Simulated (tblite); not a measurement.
**Geometry relaxation of C3H8Cl2O2Si (part 1 of 3)**

- system: C3H8Cl2O2Si, SMILES CO[SiH2]OCC(Cl)Cl
- method: GFN2-xTB geometry optimisation, gas phase (tblite 0.8.0)

It belongs to a series of runs on one base structure; here: H on C replaced by CHCl2.

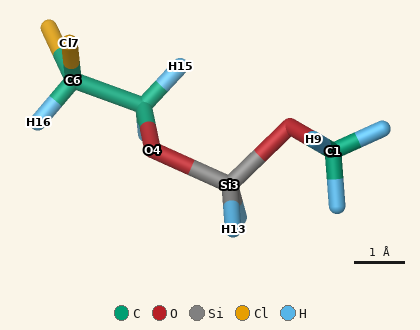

Figure 1. The structure as given in the input (stick view, seen at a tilt; atoms are numbered from 1 in the order of the input). Bond lengths as drawn: C–C 1.53 Å, C–Cl 1.75 to 1.79 Å, C–H 1.10 to 1.13 Å, C–O 1.40 Å, H–Si 1.46 to 1.47 Å and O–Si 1.72 Å.

### Input file
```
{"job": {"kind": "relax", "xc": "GFN2-xTB", "basis": "xTB"}, "charge": 0, "multiplicity": 1}
C      2.874800     0.348600    -0.788300
O      1.615000    -0.264300    -0.858400
Si     0.968700    -0.193100     0.734900
O     -0.661100     0.370400     0.726300
C     -1.507200    -0.485700     0.020100
C     -2.892800     0.154400     0.119400
Cl    -2.760800     1.789600    -0.600200
Cl    -4.149200    -0.830000    -0.602600
H      2.743500     1.462400    -0.884600
H      3.536700     0.017100    -1.608500
H      3.350700     0.100700     0.196200
H      0.988000    -1.533300     1.314700
H      1.745800     0.798500     1.490000
H     -1.526600    -1.461200     0.554300
H     -1.164200    -0.588700    -1.020000
H     -3.169000     0.323600     1.195500
```

The first line tells a small driver script what to run in tblite; the rest is the geometry in Å.

Run on 1 CPU thread, shared host.

Launch command:
```bash
OMP_NUM_THREADS=1 python <driver script> task.json out
```

### Output
```
step      E/eV     max force
  0    -803.46619    2.607
  1    -803.71893    1.533
  2    -803.84247    1.240
  3    -803.88221    0.700
  4    -803.94606    0.635
  5    -803.98220    0.723
  6    -804.08259    0.755
  7    -804.12524    0.443
  8    -804.15292    0.338
  9    -804.17761    0.338
 10    -804.20066    0.499
 11    -804.22416    0.519
 12    -804.24437    0.368
 13    -804.25672    0.228
 14    -804.26373    0.251
 15    -804.27158    0.307
 16    -804.27931    0.228
 17    -804.28410    0.171
 18    -804.28693    0.138
 19    -804.28931    0.123
 20    -804.29150    0.121
 21    -804.29337    0.094
 22    -804.29500    0.093
 23    -804.29696    0.136
 24    -804.29982    0.175
 25    -804.30335    0.152
 26    -804.30668    0.134
 27    -804.30940    0.134
 28    -804.31190    0.126
 29    -804.31459    0.154
 30    -804.31738    0.142
 31    -804.32003    0.103
 32    -804.32231    0.105
 33    -804.32416    0.096
 34    -804.32570    0.105
 35    -804.32697    0.113
 36    -804.32815    0.107
 37    -804.32935    0.082
 38    -804.33054    0.104
 39    -804.33161    0.126
 40    -804.33250    0.105
 41    -804.33322    0.065
 42    -804.33392    0.050
 43    -804.33424    0.056
 44    -804.33466    0.056
 45    -804.33492    0.049
 46    -804.33516    0.040
 47    -804.33536    0.044
 48    -804.33563    0.051
 49    -804.33596    0.061
 50    -804.33631    0.055
 51    -804.33663    0.047
 52    -804.33690    0.034
 53    -804.33716    0.041
 54    -804.33739    0.044
 55    -804.33759    0.035
 56    -804.33775    0.031
 57    -804.33793    0.027
 58    -804.33814    0.035
 59    -804.33841    0.045
 60    -804.33872    0.041
 61    -804.33910    0.051
 62    -804.33959    0.053
 63    -804.34022    0.081
 64    -804.34089    0.094
 65    -804.34149    0.066
 66    -804.34195    0.046
 67    -804.34237    0.049
 68    -804.34279    0.081
 69    -804.34322    0.078
 70    -804.34355    0.043
 71    -804.34378    0.041
 72    -804.34396    0.047
 73    -804.34416    0.059
 74    -804.34437    0.040
 75    -804.34451    0.024
 76    -804.34461    0.030
 77    -804.34470    0.031
 78    -804.34482    0.036
 79    -804.34496    0.027
 80    -804.34510    0.033
 81    -804.34523    0.031
 82    -804.34539    0.031
 83    -804.34565    0.043
 84    -804.34602    0.049
 85    -804.34647    0.054
 86    -804.34696    0.068
 87    -804.34759    0.070
 88    -804.34856    0.081
 89    -804.34988    0.092
 90    -804.35105    0.129
 91    -804.35242    0.083
 92    -804.35347    0.062
 93    -804.35452    0.057
 94    -804.35514    0.067
 95    -804.35556    0.044
 96    -804.35593    0.029
 97    -804.35613    0.024
 98    -804.35634    0.029
 99    -804.35648    0.036
100    -804.35663    0.037
101    -804.35683    0.037
102    -804.35711    0.037
103    -804.35744    0.040
104    -804.35789    0.043
105    -804.35817    0.051
106    -804.35872    0.090
107    -804.35960    0.105
108    -804.36188    0.224
109    -804.35712    0.296
110    -804.34705    0.504
111    -804.35666    0.461
112    -804.36856    0.268
113    -804.37632    0.129
114    -804.38132    0.209
115    -804.38566    0.178
116    -804.39098    0.259
117    -804.39576    0.166
118    -804.39909    0.107
119    -804.40057    0.104
120    -804.40171    0.077
121    -804.40268    0.084
122    -804.40300    0.048
123    -804.40330    0.033
124    -804.40351    0.040
125    -804.40360    0.028
126    -804.40368    0.028
127    -804.40379    0.026
128    -804.40391    0.038
129    -804.40407    0.030
130    -804.40423    0.029
131    -804.40436    0.029
132    -804.40446    0.027
133    -804.40453    0.020
134    -804.40458    0.012
135    -804.40462    0.014
136    -804.40468    0.024
137    -804.40475    0.034
138    -804.40486    0.035
139    -804.40498    0.027
140    -804.40513    0.036
141    -804.40532    0.038
142    -804.40557    0.037
143    -804.40583    0.036
144    -804.40606    0.031
145    -804.40626    0.029
146    -804.40645    0.041
147    -804.40668    0.042
148    -804.40693    0.049
149    -804.40711    0.043
150    -804.40733    0.032
151    -804.40753    0.030
152    -804.40768    0.025
153    -804.40781    0.025
154    -804.40793    0.025
155    -804.40806    0.031
156    -804.40824    0.038
157    -804.40846    0.036
158    -804.40865    0.026
159    -804.40877    0.028
160    -804.40887    0.026
161    -804.40898    0.021
162    -804.40913    0.022
163    -804.40926    0.022
164    -804.40935    0.019
165    -804.40946    0.024
166    -804.40963    0.031
167    -804.40986    0.036
168    -804.41017    0.068
169    -804.41040    0.060
170    -804.41091    0.042
171    -804.41147    0.038
172    -804.41179    0.036
173    -804.41216    0.032
174    -804.41238    0.031
175    -804.41262    0.041
176    -804.41266    0.043
177    -804.41279    0.041
178    -804.41284    0.023
179    -804.41286    0.016
180    -804.41288    0.011
181    -804.41290    0.014
182    -804.41293    0.017
183    -804.41297    0.020
184    -804.41302    0.020
185    -804.41308    0.019
186    -804.41313    0.019
187    -804.41319    0.016
188    -804.41322    0.013
189    -804.41324    0.007
```

### Trajectory as extended XYZ (Å, eV, eV/Å), 30 of the 190 frames kept, from step=0 to step=189
```
16
Properties=species:S:1:pos:R:3:forces:R:3 step=0 energy=-803.46619
C     2.8748    0.3486   -0.7883    0.9490   0.6270  -0.1870
O     1.6150   -0.2643   -0.8584   -0.6150   0.2660   2.3090
Si    0.9687   -0.1931    0.7349   -1.3230   0.6290  -1.1580
O    -0.6611    0.3704    0.7263    2.4170  -0.9670  -0.1410
C    -1.5072   -0.4857    0.0201   -0.4930   0.0070   0.5470
C    -2.8928    0.1544    0.1194    0.1830   0.4180   0.7590
Cl   -2.7608    1.7896   -0.6002   -0.2910  -0.3080  -0.0600
Cl   -4.1492   -0.8300   -0.6026    0.0200   0.0590  -0.1730
H     2.7435    1.4624   -0.8846    0.2980  -0.9020   0.1870
H     3.5367    0.0171   -1.6085   -0.4660  -0.0620   0.2760
H     3.3507    0.1007    0.1962    0.0680   0.3850  -1.0770
H     0.9880   -1.5333    1.3147    0.0480   0.0390  -0.1180
H     1.7458    0.7985    1.4900   -0.6540  -0.1190  -0.0280
H    -1.5266   -1.4612    0.5543   -0.1080   0.2200  -0.5670
H    -1.1642   -0.5887   -1.0200   -0.2880  -0.1310   0.2300
H    -3.1690    0.3236    1.1955    0.2550  -0.1620  -0.7970
16
Properties=species:S:1:pos:R:3:forces:R:3 step=7 energy=-804.12524
C     2.9450    0.3690   -0.8059    0.2500   0.0710  -0.1010
O     1.6589   -0.1724   -0.6735    0.2200  -0.0540   0.1340
Si    0.9766   -0.2203    0.7932   -0.2730   0.3340  -0.1020
O    -0.5654    0.2691    0.6895   -0.0610  -0.2180   0.0890
C    -1.5273   -0.4872    0.0473   -0.1450  -0.0640  -0.1630
C    -2.8670    0.2086    0.1627   -0.2110  -0.1000   0.0280
Cl   -2.8491    1.7780   -0.6462    0.1230   0.1120   0.1100
Cl   -4.0803   -0.7946   -0.6337   -0.2240  -0.1950   0.0130
H     2.8482    1.4558   -0.8950    0.1780  -0.1130  -0.2890
H     3.4075   -0.0843   -1.6886   -0.0110   0.2480   0.1340
H     3.5660    0.1866    0.0825   -0.1020  -0.1620  -0.2640
H     1.0218   -1.5706    1.2947    0.1420  -0.3470   0.1730
H     1.5134    0.8502    1.5899    0.0050   0.1480   0.3800
H    -1.6006   -1.4980    0.4737   -0.0500   0.1090   0.1730
H    -1.2934   -0.6212   -1.0087    0.1600   0.0940  -0.2510
H    -3.1618    0.3403    1.2070   -0.0020   0.1360  -0.0620
16
Properties=species:S:1:pos:R:3:forces:R:3 step=13 energy=-804.25672
C     3.0105    0.3822   -0.8398    0.1060  -0.0180  -0.0290
O     1.7437   -0.1253   -0.5437   -0.0560   0.1030  -0.1150
Si    0.9755   -0.2064    0.8786   -0.0490   0.0730  -0.0610
O    -0.5897    0.1808    0.6913    0.0770   0.1720   0.0590
C    -1.5734   -0.5093    0.0101    0.0760  -0.0130   0.0800
C    -2.9072    0.2092    0.1483    0.0340  -0.0470  -0.0050
Cl   -2.8605    1.7937   -0.6284    0.0130   0.0220  -0.0750
Cl   -4.1276   -0.8223   -0.6272   -0.1050   0.1360   0.1220
H     2.9674    1.4625   -1.0026   -0.0550  -0.0270   0.0550
H     3.3702   -0.0895   -1.7542   -0.0080  -0.0720  -0.0150
H     3.7065    0.1758   -0.0256    0.0730   0.0130  -0.0250
H     1.0924   -1.6010    1.3163    0.0610   0.1190   0.0980
H     1.3563    0.8858    1.7613   -0.0410  -0.1330   0.1000
H    -1.6749   -1.5023    0.4625   -0.0900  -0.1490  -0.1470
H    -1.3258   -0.6096   -1.0536    0.0280  -0.0390   0.0450
H    -3.1709    0.3846    1.1956   -0.0640  -0.1390  -0.0870
16
Properties=species:S:1:pos:R:3:forces:R:3 step=20 energy=-804.29150
C     3.0356    0.3818   -0.8573   -0.0240  -0.0180  -0.0060
O     1.7543   -0.0744   -0.5333   -0.0830   0.0560   0.0200
Si    0.9733   -0.1796    0.8809   -0.0010  -0.0350   0.1160
O    -0.6035    0.1698    0.7000    0.0600  -0.0120   0.0170
C    -1.5803   -0.5208    0.0030    0.0360  -0.0210   0.0010
C    -2.9139    0.2040    0.1385    0.0010  -0.0320   0.0040
Cl   -2.8509    1.7892   -0.6425    0.0050  -0.0240  -0.0150
Cl   -4.1854   -0.7911   -0.5950   -0.0120   0.0340  -0.0270
H     3.0016    1.4596   -1.0242    0.0620   0.0350  -0.0020
H     3.3593   -0.1117   -1.7746   -0.0410  -0.0240  -0.0150
H     3.7569    0.1669   -0.0665   -0.0480  -0.0110   0.0310
H     1.1370   -1.5603    1.3560    0.0170   0.0950  -0.0180
H     1.3061    0.8543    1.8517   -0.0100  -0.0380  -0.0630
H    -1.7009   -1.5282    0.4225    0.0130  -0.0400  -0.0190
H    -1.3097   -0.6130   -1.0545   -0.0420   0.0110  -0.0320
H    -3.1871    0.3625    1.1838    0.0690   0.0230   0.0100
16
Properties=species:S:1:pos:R:3:forces:R:3 step=26 energy=-804.30668
C     3.0229    0.3840   -0.8638   -0.0210   0.0180   0.0380
O     1.7187    0.0153   -0.5198   -0.0180   0.0780  -0.0190
Si    0.9730   -0.1639    0.9045   -0.0080  -0.0030  -0.0480
O    -0.6084    0.1370    0.7090   -0.0600  -0.0630  -0.0370
C    -1.5753   -0.5468   -0.0121   -0.0770   0.0240  -0.0280
C    -2.9056    0.1864    0.1388    0.0150   0.1000  -0.0390
Cl   -2.8338    1.7671   -0.6628    0.0680   0.0050   0.0470
Cl   -4.2213   -0.7500   -0.5924    0.0710  -0.0700   0.0890
H     3.0681    1.4619   -1.0412   -0.0430  -0.0220  -0.0270
H     3.3035   -0.1414   -1.7781   -0.0200  -0.0080   0.0090
H     3.7355    0.1422   -0.0746   -0.0070  -0.0810   0.0390
H     1.1886   -1.5261    1.3896    0.0360  -0.0650  -0.0310
H     1.2824    0.8480    1.8946    0.0030   0.1110   0.0340
H    -1.6939   -1.5657    0.3840    0.0080   0.0320  -0.0510
H    -1.3197   -0.6056   -1.0778    0.0670  -0.0200   0.0670
H    -3.1422    0.3663    1.1906   -0.0140  -0.0350  -0.0440
16
Properties=species:S:1:pos:R:3:forces:R:3 step=33 energy=-804.32416
C     2.9966    0.3822   -0.8580   -0.0180   0.0110  -0.0070
O     1.6646    0.1351   -0.5108    0.0780  -0.0420  -0.0210
Si    0.9696   -0.1423    0.9234    0.0090   0.0420  -0.0850
O    -0.6175    0.0909    0.7259   -0.0740   0.0090   0.0600
C    -1.5727   -0.5643   -0.0331    0.0190  -0.0130   0.0080
C    -2.8889    0.1892    0.1290    0.0470  -0.0290  -0.0010
Cl   -2.7815    1.7694   -0.6668   -0.0400  -0.0590   0.0270
Cl   -4.2237   -0.7524   -0.5524    0.0100   0.0170  -0.0360
H     3.1177    1.4511   -1.0555    0.0320  -0.0460   0.0200
H     3.2363   -0.1750   -1.7671   -0.0420   0.0020   0.0400
H     3.6867    0.0861   -0.0644   -0.0500   0.0100  -0.0250
H     1.2541   -1.5026    1.3830    0.0470  -0.0270  -0.0380
H     1.2540    0.8788    1.9162   -0.0320   0.0300   0.0330
H    -1.7027   -1.5940    0.3263   -0.0320   0.0050   0.0260
H    -1.2927   -0.6057   -1.0923    0.0320   0.0550   0.0170
H    -3.1074    0.3625    1.1852    0.0140   0.0360  -0.0180
16
Properties=species:S:1:pos:R:3:forces:R:3 step=39 energy=-804.33161
C     2.9808    0.3779   -0.8584   -0.0180  -0.0270  -0.0210
O     1.6391    0.2046   -0.5087   -0.0080   0.0220   0.0190
Si    0.9656   -0.1150    0.9265    0.0020   0.0070   0.0300
O    -0.6339    0.0519    0.7675    0.0320   0.0060   0.0560
C    -1.5669   -0.5782   -0.0379    0.0320   0.0030   0.0290
C    -2.8750    0.1824    0.1227   -0.0330  -0.0220   0.0220
Cl   -2.7653    1.7544   -0.6699   -0.0160   0.0990  -0.0770
Cl   -4.2250   -0.7453   -0.5434   -0.0310  -0.0240  -0.0490
H     3.1699    1.4350   -1.0618   -0.0210  -0.0340  -0.0080
H     3.1756   -0.2054   -1.7605    0.0450   0.0300  -0.0080
H     3.6521    0.0487   -0.0638   -0.0060  -0.0150  -0.0040
H     1.3225   -1.4717    1.3512    0.0230  -0.0030  -0.0180
H     1.2052    0.8991    1.9429   -0.0080  -0.0140  -0.0250
H    -1.7195   -1.6145    0.2914    0.0250  -0.0160   0.0030
H    -1.2545   -0.5832   -1.0877    0.0040   0.0060   0.0010
H    -3.0783    0.3682    1.1785   -0.0220  -0.0170   0.0480
16
Properties=species:S:1:pos:R:3:forces:R:3 step=46 energy=-804.33516
C     2.9726    0.3703   -0.8596    0.0090   0.0020   0.0010
O     1.6275    0.2055   -0.5177   -0.0180  -0.0100  -0.0020
Si    0.9666   -0.1131    0.9253    0.0060   0.0020   0.0120
O    -0.6370    0.0502    0.7977    0.0230   0.0020  -0.0070
C    -1.5621   -0.5713   -0.0246    0.0080   0.0020   0.0060
C    -2.8771    0.1840    0.1224   -0.0090  -0.0210   0.0020
Cl   -2.7767    1.7579   -0.6795    0.0050   0.0090   0.0010
Cl   -4.2167   -0.7503   -0.5613    0.0150  -0.0120  -0.0090
H     3.1654    1.4261   -1.0573    0.0050   0.0270  -0.0060
H     3.1846   -0.2051   -1.7623   -0.0360  -0.0110  -0.0120
H     3.6349    0.0361   -0.0603    0.0100  -0.0120   0.0110
H     1.3421   -1.4721    1.3284    0.0040   0.0150   0.0120
H     1.2046    0.9064    1.9350    0.0210  -0.0190   0.0000
H    -1.7110   -1.6119    0.2941   -0.0140   0.0030   0.0010
H    -1.2365   -0.5688   -1.0703    0.0040   0.0150   0.0010
H    -3.0888    0.3654    1.1786   -0.0340   0.0080  -0.0110
```

Cost: the GFN2-xTB geometry optimisation behind this (16 atoms in its input) took 1.5 s on one thread of Arm Neoverse V2, with a peak memory of 0.18 GiB. The machine was shared with other jobs, which can slow a run.
